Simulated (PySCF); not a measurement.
## Electronic structure of C₅H₇NO (SMILES O=CN[C@H]1C=CC1) in real space

Input

```
{"job": {"kind": "nmr", "xc": "PBE0", "basis": "pcSseg-1"}, "charge": 0, "multiplicity": 1}
O      2.646810     0.751806    -1.159990
C      2.390086     0.097890    -0.181536
N      1.154756    -0.262157     0.214662
C     -0.028608     0.098177    -0.518557
C     -1.054701    -0.986870    -0.740419
C     -2.016224    -0.338379    -0.090760
C     -1.150311     0.836166     0.274470
H      3.169086    -0.280376     0.507255
H      1.030994    -0.823346     1.042476
H      0.305220     0.619379    -1.418289
H     -0.991612    -1.924780    -1.259614
H     -3.054854    -0.534017     0.102268
H     -0.946218     0.949216     1.337858
H     -1.455102     1.796819    -0.136969
```

Command:

```sh
OMP_NUM_THREADS=1 python probes_run.py task.json out
```

Geometry: GFN2-xTB.

Method: PBE0/pcSseg-1, SCF density, gas phase, non-relativistic in PySCF.

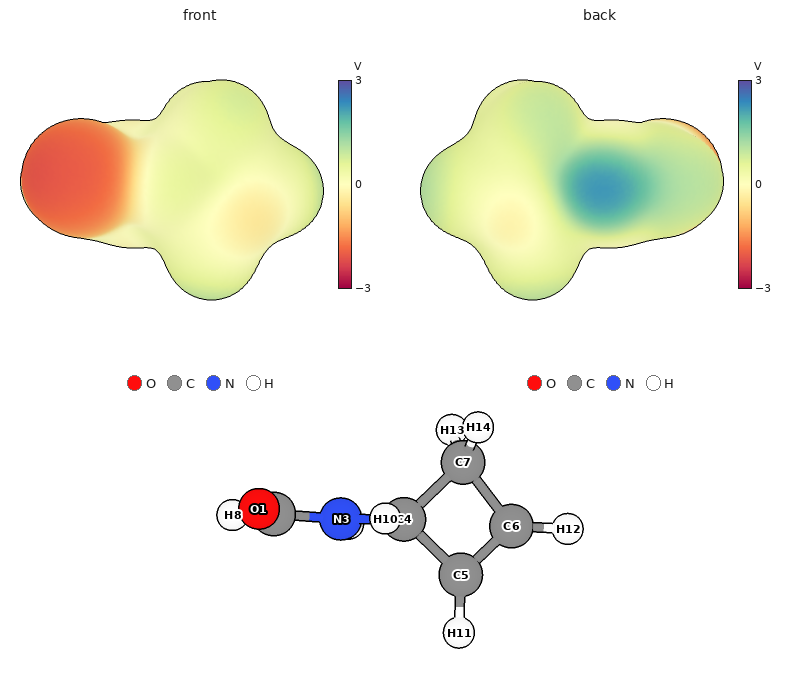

Figure 1. The molecular electrostatic potential painted on the density surface at 0.002 e/bohr³, seen from the front and from behind; the colour scale runs from red (negative) to blue (positive). The bare structure is drawn below in the same view.

### Describe the electrostatic potential map.

The most negative region (about −2.1 V) lies over O1, the most positive (about +2.2 V) over H9. O1 is a likely acceptor of a hydrogen bond.

### How polar is the molecule by this calculation?

Its dipole moment is 3.88 D.

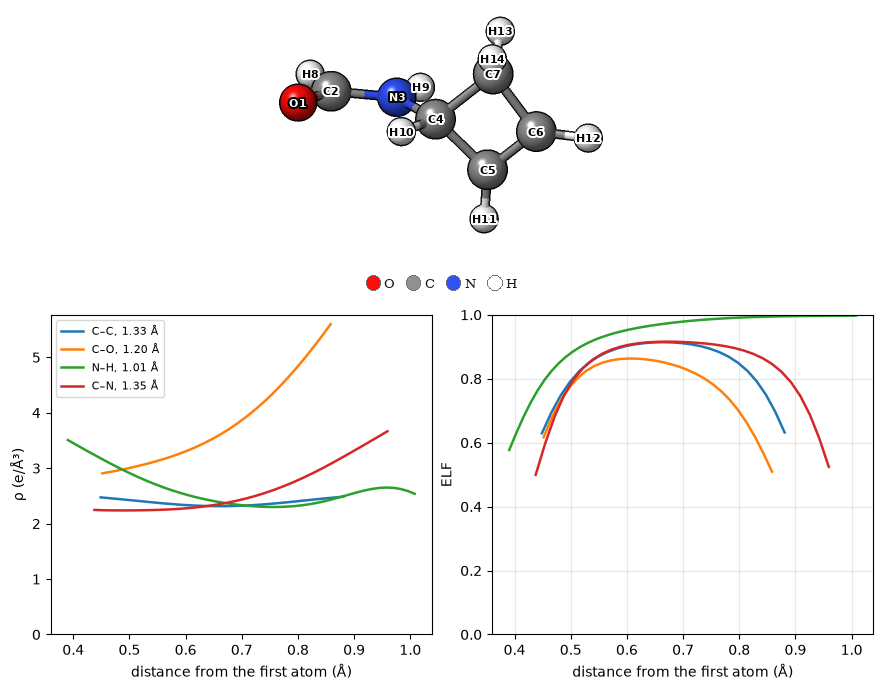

Figure 2. Total electron density and ELF along straight lines between neighbouring atoms. The curves leave out the atomic cores. The structure is drawn too.

### Compare the contacts.

C–C (1.33 Å): ρ at the midpoint is about 2.3 e/Å³; the ELF peaks at about 0.90 between the atoms: a short, multiple covalent bond.
C–O (1.20 Å): ρ at the midpoint is about 3.3 e/Å³; the ELF peaks at about 0.85 between the atoms: a short, multiple covalent bond.
N–H (1.01 Å): ρ is about 2.9 e/Å³ halfway; the ELF climbs to about 1 towards the hydrogen, as it does in any bond to H (a covalent bond by its length).
C–N (1.35 Å): ρ is about 2.4 e/Å³ halfway; the ELF peaks at about 0.90 between the atoms (localised, covalent bonding).

Timing: the PBE0/pcSseg-1 NMR shielding run behind this (14 atoms in its input) took 64 s on one thread of Intel Xeon at 2.5 GHz, with a peak memory of 0.7 GiB. The host was shared with other jobs.
